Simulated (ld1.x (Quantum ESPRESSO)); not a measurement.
# Pseudopotential generation for Mo: TM, PBEsol, part 2 of 2

Aim: build the potential from the settings below, then test how well it stands in for the atom: other configurations, scattering, ghost states and the plane-wave cutoff that it needs.

ld1.x (Quantum ESPRESSO) 7.5; PBEsol, fully relativistic. Step numbers count through all parts.

## 3. Configuration tests

Mo.test.in

```
 &input
   title='Mo', zed=42., rel=2, dft='PBESOL', iswitch=2,
   config='[Kr] 4d5 5s1 5p0', rel_dist='average'
 /
 &test
   file_pseudo='Mo.UPF', nconf=8,
   configts(1)='4d5 5s1 5p0',
   configts(2)='4d5 5s0 5p0',
   configts(3)='4d4 5s0 5p0',
   configts(4)='4d3 5s0 5p0',
   configts(5)='4d6 5s0 5p0',
   configts(6)='4d4 5s1 5p1',
   configts(7)='4d5 5s0 5p1',
   configts(8)='4d4 5s2 5p0'
 /
```

Started as:

```console
$ ld1.x < Mo.test.in > Mo.test.out
```

Mo.test.out, the pseudopotential blocks, each with the warnings that came before it:

```text
     Warning: convergence not achieved
     ---------------------- Testing the pseudopotential ----------------------

     Mo
     dirac relativistic calculation

     atomic number is 42.00   valence charge is  6.00
     dft =PBESOL   lsd =0 sic =0 latt =0  beta=0.20 tr2=1.0E-14
     mesh =1229 r(mesh) = 100.71859 xmin = -7.00 dx = 0.01250

     n l  j  nl             e AE (Ry)       e PS (Ry)    De AE-PS (Ry)
     3 2 1.5 4D   1( 2.00)       -0.28615       -0.28615       -0.00000
     3 2 2.5 4D   1( 3.00)       -0.27115       -0.27115        0.00000
     1 0 0.5 5S   1( 1.00)       -0.30271       -0.30271       -0.00000
     2 1 0.5 5P   1( 0.00)       -0.07929       -0.07929       -0.00000
     2 1 1.5 5P   1( 0.00)       -0.07209       -0.07209        0.00000

     eps = 6.3E-13  iter =201

     Etot =   -8094.042193 Ry,   -4047.021096 Ha, -110125.054196 eV
     Etotps =   -15.360502 Ry,      -7.680251 Ha,    -208.990283 eV

     Ekin =      17.856268 Ry,       8.928134 Ha,     242.946898 eV
     Encl =     -43.226892 Ry,     -21.613446 Ha,    -588.131825 eV
     Ehrt =      14.764858 Ry,       7.382429 Ha,     200.886126 eV
     Ecxc =      -3.621770 Ry,      -1.810885 Ha,     -49.276697 eV
     Epseu=      -1.132966 Ry,      -0.566483 Ha,     -15.414785 eV

     ---------------------- End of pseudopotential test ----------------------

     Warning: n=2, l=1 expected 0 nodes, found 1
     ---------------------- Testing the pseudopotential ----------------------

     Mo
     dirac relativistic calculation

     atomic number is 42.00   valence charge is  6.00
     dft =PBESOL   lsd =0 sic =0 latt =0  beta=0.20 tr2=1.0E-14
     mesh =1229 r(mesh) = 100.71859 xmin = -7.00 dx = 0.01250

     n l  j  nl             e AE (Ry)       e PS (Ry)    De AE-PS (Ry)
     3 2 1.5 4D   1( 2.00)       -0.77500       -0.77324       -0.00176
     3 2 2.5 4D   1( 3.00)       -0.75912       -0.75739       -0.00174
     1 0 0.5 5S   1( 0.00)       -0.72013       -0.71820       -0.00192
     2 1 0.5 5P   1( 0.00)       -0.43628       -0.43628        0.00000
     2 1 1.5 5P   1( 0.00)       -0.42299       -0.51533        0.09234  !

     eps = 1.6E-15  iter =  9

     Etot =   -8093.534664 Ry,   -4046.767332 Ha, -110118.148924 eV
     Etotps =   -14.853404 Ry,      -7.426702 Ha,    -202.090859 eV
     dEtot_ae =       0.507528 Ry
     dEtot_ps =       0.507098 Ry,   Delta E=       0.000430 Ry

     Ekin =      18.577511 Ry,       9.288756 Ha,     252.759919 eV
     Encl =     -40.508146 Ry,     -20.254073 Ha,    -551.141405 eV
     Ehrt =      12.035406 Ry,       6.017703 Ha,     163.750039 eV
     Ecxc =      -3.336537 Ry,      -1.668268 Ha,     -45.395898 eV
     Epseu=      -1.621638 Ry,      -0.810819 Ha,     -22.063514 eV

     ---------------------- End of pseudopotential test ----------------------

     ---------------------- Testing the pseudopotential ----------------------

     Mo
     dirac relativistic calculation

     atomic number is 42.00   valence charge is  6.00
     dft =PBESOL   lsd =0 sic =0 latt =0  beta=0.20 tr2=1.0E-14
     mesh =1229 r(mesh) = 100.71859 xmin = -7.00 dx = 0.01250

     n l  j  nl             e AE (Ry)       e PS (Ry)    De AE-PS (Ry)
     3 2 1.5 4D   1( 1.60)       -1.54070       -1.54296        0.00226
     3 2 2.5 4D   1( 2.40)       -1.52220       -1.52428        0.00208
     1 0 0.5 5S   1( 0.00)       -1.29430       -1.28729       -0.00701  !
     2 1 0.5 5P   1( 0.00)       -0.93620       -0.93620        0.00000
     2 1 1.5 5P   1( 0.00)       -0.91477       -0.91477        0.00000

     eps = 2.3E-15  iter =  7

     Etot =   -8092.398792 Ry,   -4046.199396 Ha, -110102.694588 eV
     Etotps =   -13.717848 Ry,      -6.858924 Ha,    -186.640824 eV
     dEtot_ae =       1.643401 Ry
     dEtot_ps =       1.642655 Ry,   Delta E=       0.000746 Ry

     Ekin =      16.842904 Ry,       8.421452 Ha,     229.159382 eV
     Encl =     -34.718406 Ry,     -17.359203 Ha,    -472.367980 eV
     Ehrt =       8.402128 Ry,       4.201064 Ha,     114.316777 eV
     Ecxc =      -2.722253 Ry,      -1.361126 Ha,     -37.038136 eV
     Epseu=      -1.522221 Ry,      -0.761110 Ha,     -20.710866 eV

     ---------------------- End of pseudopotential test ----------------------

     ---------------------- Testing the pseudopotential ----------------------

     Mo
     dirac relativistic calculation

     atomic number is 42.00   valence charge is  6.00
     dft =PBESOL   lsd =0 sic =0 latt =0  beta=0.20 tr2=1.0E-14
     mesh =1229 r(mesh) = 100.71859 xmin = -7.00 dx = 0.01250

     n l  j  nl             e AE (Ry)       e PS (Ry)    De AE-PS (Ry)
     3 2 1.5 4D   1( 1.20)       -2.42903       -2.43954        0.01050  !
     3 2 2.5 4D   1( 1.80)       -2.40781       -2.41788        0.01007  !
     1 0 0.5 5S   1( 0.00)       -1.95059       -1.93713       -0.01346  !
     2 1 0.5 5P   1( 0.00)       -1.52458       -1.52458        0.00000
     2 1 1.5 5P   1( 0.00)       -1.49477       -1.49477        0.00000

     eps = 2.0E-16  iter =  7

     Etot =   -8090.434802 Ry,   -4045.217401 Ha, -110075.973146 eV
     Etotps =   -11.747724 Ry,      -5.873862 Ha,    -159.835927 eV
     dEtot_ae =       3.607391 Ry
     dEtot_ps =       3.612779 Ry,   Delta E=      -0.005388 Ry

     Ekin =      14.067345 Ry,       7.033672 Ha,     191.395974 eV
     Encl =     -27.551353 Ry,     -13.775676 Ha,    -374.855254 eV
     Ehrt =       5.061976 Ry,       2.530988 Ha,      68.871698 eV
     Ecxc =      -2.009491 Ry,      -1.004746 Ha,     -27.340521 eV
     Epseu=      -1.316201 Ry,      -0.658100 Ha,     -17.907824 eV

     ---------------------- End of pseudopotential test ----------------------

     ---------------------- Testing the pseudopotential ----------------------

     Mo
     dirac relativistic calculation

     atomic number is 42.00   valence charge is  6.00
     dft =PBESOL   lsd =0 sic =0 latt =0  beta=0.20 tr2=1.0E-14
     mesh =1229 r(mesh) = 100.71859 xmin = -7.00 dx = 0.01250

     n l  j  nl             e AE (Ry)       e PS (Ry)    De AE-PS (Ry)
     3 2 1.5 4D   1( 2.40)       -0.17801       -0.17734       -0.00067
     3 2 2.5 4D   1( 3.60)       -0.16457       -0.16400       -0.00057
     1 0 0.5 5S   1( 0.00)       -0.25440       -0.25544        0.00103
     2 1 0.5 5P   1( 0.00)       -0.05502       -0.05581        0.00079
     2 1 1.5 5P   1( 0.00)       -0.04965       -0.05082        0.00117

     eps = 3.3E-15  iter = 10

     Etot =   -8093.985356 Ry,   -4046.992678 Ha, -110124.280894 eV
     Etotps =   -15.302674 Ry,      -7.651337 Ha,    -208.203485 eV
     dEtot_ae =       0.056837 Ry
     dEtot_ps =       0.057829 Ry,   Delta E=      -0.000992 Ry

     Ekin =      19.309547 Ry,       9.654773 Ha,     262.719769 eV
     Encl =     -44.616775 Ry,     -22.308388 Ha,    -607.042152 eV
     Ehrt =      15.426812 Ry,       7.713406 Ha,     209.892476 eV
     Ecxc =      -3.783434 Ry,      -1.891717 Ha,     -51.476237 eV
     Epseu=      -1.638824 Ry,      -0.819412 Ha,     -22.297341 eV

     ---------------------- End of pseudopotential test ----------------------

     Warning: convergence not achieved
     ---------------------- Testing the pseudopotential ----------------------

     Mo
     dirac relativistic calculation

     atomic number is 42.00   valence charge is  6.00
     dft =PBESOL   lsd =0 sic =0 latt =0  beta=0.20 tr2=1.0E-14
     mesh =1229 r(mesh) = 100.71859 xmin = -7.00 dx = 0.01250

     n l  j  nl             e AE (Ry)       e PS (Ry)    De AE-PS (Ry)
     3 2 1.5 4D   1( 1.60)       -0.51907       -0.95433        0.43526  !
     3 2 2.5 4D   1( 2.40)       -0.50194       -0.93672        0.43478  !
     1 0 0.5 5S   1( 1.00)       -0.42359       -0.80900        0.38541  !
     2 1 0.5 5P   1( 0.33)       -0.16126       -0.16126        0.00000
     2 1 1.5 5P   1( 0.67)       -0.15075       -0.15075        0.00000

     eps = 4.8E-12  iter =201

     Etot =   -8093.765980 Ry,   -4046.882990 Ha, -110121.296131 eV
     Etotps =   -14.919090 Ry,      -7.459545 Ha,    -202.984556 eV
     dEtot_ae =       0.276213 Ry
     dEtot_ps =       0.441413 Ry,   Delta E=      -0.165200 Ry

     Ekin =      16.166241 Ry,       8.083120 Ha,     219.952910 eV
     Encl =     -38.249661 Ry,     -19.124831 Ha,    -520.413154 eV
     Ehrt =      11.106127 Ry,       5.553064 Ha,     151.106562 eV
     Ecxc =      -3.079112 Ry,      -1.539556 Ha,     -41.893456 eV
     Epseu=      -0.862684 Ry,      -0.431342 Ha,     -11.737418 eV

     ---------------------- End of pseudopotential test ----------------------

     BEWARE! Errors in PS-KS equations
     Warning: n=1, l=0 expected 0 nodes, found 2
     Warning: n=3, l=2 expected 0 nodes, found 1
     ---------------------- Testing the pseudopotential ----------------------

     Mo
     dirac relativistic calculation

     atomic number is 42.00   valence charge is  6.00
     dft =PBESOL   lsd =0 sic =0 latt =0  beta=0.20 tr2=1.0E-14
     mesh =1229 r(mesh) = 100.71859 xmin = -7.00 dx = 0.01250

     n l  j  nl             e AE (Ry)       e PS (Ry)    De AE-PS (Ry)
     3 2 1.5 4D   1( 2.00)       -0.38007       -0.00383       -0.37624  !
     3 2 2.5 4D   1( 3.00)       -0.36463       -0.00303       -0.36160  !
     1 0 0.5 5S   1( 0.00)       -0.36865       -0.36865        0.00000
     2 1 0.5 5P   1( 0.33)       -0.13407       -0.00002       -0.13405  !
     2 1 1.5 5P   1( 0.67)       -0.12589       -0.00001       -0.12588  !

     eps = 8.5E-15  iter = 53

     Etot =   -8093.807970 Ry,   -4046.903985 Ha, -110121.867435 eV
     Etotps =    -0.016765 Ry,      -0.008382 Ha,      -0.228097 eV
     dEtot_ae =       0.234223 Ry
     dEtot_ps =      15.343738 Ry,   Delta E=     -15.109515 Ry

     Ekin =      -0.016765 Ry,      -0.008382 Ha,      -0.228097 eV
     Encl =       0.000000 Ry,       0.000000 Ha,       0.000000 eV
     Ehrt =       0.000000 Ry,       0.000000 Ha,       0.000000 eV
     Ecxc =       0.000000 Ry,       0.000000 Ha,       0.000000 eV

     ---------------------- End of pseudopotential test ----------------------

     Warning: convergence not achieved
     ---------------------- Testing the pseudopotential ----------------------

     Mo
     dirac relativistic calculation

     atomic number is 42.00   valence charge is  6.00
     dft =PBESOL   lsd =0 sic =0 latt =0  beta=0.20 tr2=1.0E-14
     mesh =1229 r(mesh) = 100.71859 xmin = -7.00 dx = 0.01250

     n l  j  nl             e AE (Ry)       e PS (Ry)    De AE-PS (Ry)
     3 2 1.5 4D   1( 1.60)       -0.42632       -0.42978        0.00347
     3 2 2.5 4D   1( 2.40)       -0.40958       -0.41293        0.00334
     1 0 0.5 5S   1( 2.00)       -0.36112       -0.36076       -0.00036
     2 1 0.5 5P   1( 0.00)       -0.11050       -0.11050        0.00000
     2 1 1.5 5P   1( 0.00)       -0.10110       -0.10110        0.00000

     eps = 5.4E-12  iter =201

     Etot =   -8094.029174 Ry,   -4047.014587 Ha, -110124.877070 eV
     Etotps =   -15.345794 Ry,      -7.672897 Ha,    -208.790165 eV
     dEtot_ae =       0.013019 Ry
     dEtot_ps =       0.014708 Ry,   Delta E=      -0.001690 Ry

     Ekin =      15.894598 Ry,       7.947299 Ha,     216.257020 eV
     Encl =     -41.332772 Ry,     -20.666386 Ha,    -562.361012 eV
     Ehrt =      13.982360 Ry,       6.991180 Ha,     190.239702 eV
     Ecxc =      -3.433092 Ry,      -1.716546 Ha,     -46.709593 eV
     Epseu=      -0.456888 Ry,      -0.228444 Ha,      -6.216283 eV

     ---------------------- End of pseudopotential test ----------------------
```

2 tests gave no usable energy difference (4d4 5s1 5p1; 4d5 5s0 5p1).

Energies count from the reference configuration 4d5 5s1 5p0; the error is all-electron less pseudo. A star marks tests that logged a warning.

| valence configuration | charge | ΔE all-electron (eV) | error AE − PS (meV) |
| --- | --- | --- | --- |
| 4d5 5s0 5p0 * | +1 | 6.905 | +5.9 |
| 4d4 5s0 5p0 | +2 | 22.360 | +10 |
| 4d3 5s0 5p0 | +3 | 49.081 | -73 |
| 4d6 5s0 5p0 | 0 | 0.773 | -13 |
| 4d4 5s2 5p0 * | 0 | 0.177 | -23 |

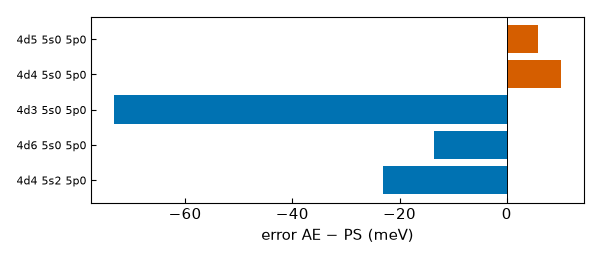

Error of the potential in each test configuration.

## 4. Does it scatter like the atom?

Taken from the files of the generation run. The phase is arctan(r·u′/u) with u = r·R, unwrapped, with energies in Ry. A pole is an energy at which the radial function vanishes at the test radius. The pseudo phase is shifted by a multiple of π to meet the all-electron one at the reference energy. Levels narrower than the energy grid can be missing from the poles. The last column is the largest difference on the grid between −1 and +1 Ry.

```tsv
channel	radius (bohr)	reference (Ry)	poles AE	poles PS	window around the reference with phases within 0.05 rad (Ry)	largest difference near zero (rad)
s	3.74	-0.30	0.39, 4.39	0.38, 3.52	below 1.5	0.006
p1/2	3.74	-0.08	1.03	-0.37, 1.06, 4.83	-0.3 to 2.7	3.134
p3/2	3.74	-0.07	1.09	-0.53, 1.11, 4.81	-0.5 to 2.5	3.130
d3/2	3.74	-0.29	-0.18, 2.44	-0.18, 2.45	below 4.1	0.008
d5/2	3.74	-0.27	-0.16, 2.46	-0.16, 2.47	below 4.1	0.007
```

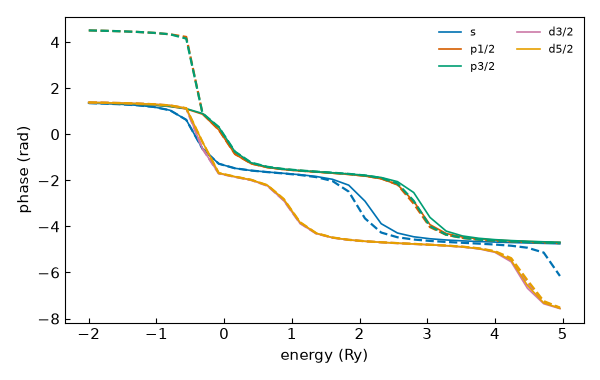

All-electron (solid) and pseudo (dashed) phases against energy.

## 5. Plane-wave convergence, by spherical Bessel functions

This step uses the generator's waves and projectors in a separate script. Basis: spherical Bessel functions vanishing at 20 bohr, q² up to the cutoff; potential fixed at the reference.

All-electron valence levels (Ry): 5s -0.3027, 5p1/2 -0.0793, 5p3/2 -0.0721, 4d3/2 -0.2862, 4d5/2 -0.2712. The lowest levels of each channel (Ry) by cutoff; the last column sums, over occupied levels, occupation times the distance from the level at 400 Ry. A positive value at high cutoff is not a bound level.

| cutoff (Ry) | s #1 | s #2 | p1/2 #1 | p1/2 #2 | p3/2 #1 | p3/2 #2 | d3/2 #1 | d5/2 #1 | f #1 | Σ f·Δε (mRy) |
| --- | --- | --- | --- | --- | --- | --- | --- | --- | --- | --- |
| 8 | -1.2062 | -0.2423 | -0.0792 | 0.0494 | -0.0720 | 0.0514 | 0.0096 | 0.0102 | 0.1060 | 1496.0 |
| 12 | -2.5453 | -0.2941 | -0.0792 | 0.0493 | -0.0720 | 0.0510 | -0.0730 | -0.0698 | 0.1060 | 1039.1 |
| 21 | -3.2447 | -0.3014 | -0.2537 | -0.0793 | -0.4142 | -0.0720 | -0.2314 | -0.2206 | 0.1060 | 262.4 |
| 30 | -3.2824 | -0.3021 | -0.3574 | -0.0793 | -0.5150 | -0.0720 | -0.2763 | -0.2623 | 0.1060 | 46.8 |
| 40 | -3.2895 | -0.3024 | -0.3721 | -0.0793 | -0.5290 | -0.0720 | -0.2858 | -0.2708 | 0.1060 | 2.0 |
| 45 | -3.2914 | -0.3024 | -0.3737 | -0.0793 | -0.5305 | -0.0720 | -0.2860 | -0.2711 | 0.1060 | 0.7 |
| 55 | -3.2937 | -0.3026 | -0.3742 | -0.0793 | -0.5310 | -0.0720 | -0.2861 | -0.2711 | 0.1060 | 0.4 |
| 400 | -3.2942 | -0.3027 | -0.3743 | -0.0793 | -0.5311 | -0.0720 | -0.2861 | -0.2712 | 0.1060 | 0.0 |

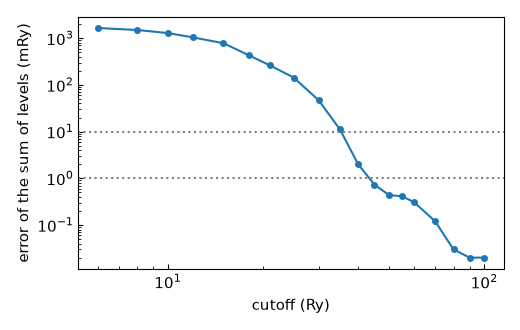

Occupation-weighted error of the valence levels against the cutoff; the dotted lines mark 10 and 1 mRy.

The sum stays within 10 mRy from 40 Ry and within 1 mRy from 45 Ry. The sum leaves out empty levels, which can need more. Ghost test: ghost states, bound below the all-electron valence or empty levels of the same l: s at -44.8 eV, p3/2 at -7.2 eV, p1/2 at -5.1 eV.

## 6. Summary of results

What follows sums up all 2 parts.

| quantity | value |
| --- | --- |
| cutoffs for 10 and 1 mRy, occupied levels | 40 Ry and 45 Ry |
| bound ghosts | s at -44.82 eV, p3/2 at -7.23 eV, p1/2 at -5.09 eV |
| largest test error (AE − PS) | -73 meV, for 4d3 5s0 5p0 (2 tests unsolved) |
| largest phase difference near zero energy, channels read | 3.134 rad |

**Reading.** A bound ghost (s, p3/2, p1/2) makes it unfit for use: electrons can fall into a state that the atom doesn't have. The worst unpolarised test, 4d3 5s0 5p0, is off by 73 meV on 49.1 eV; by total energies transferability rates as fair where solved. That test lies far up in energy; among those under 40 eV, nearer to bonding, the largest error is 23 meV. Of the tests 2 gave no usable energy difference, which is a warning in itself. The potential is of middling hardness: the looser tolerance needs 40 Ry. The slowest occupied level is 4d: taken alone it needs 40 Ry to come within 1 mRy, against 30 Ry for 5s. Of the channels read, p1/2 scatters worst near zero energy, by up to 3.13 rad. A step near π is an extra or missing state, not a misfit of shape. The pseudo curves have poles with no partner nearby in the atom's: p1/2 at -0.37 Ry, p3/2 at -0.53 Ry.

Timing: the calculation behind this took 5.5 s on one thread (processor not recorded).
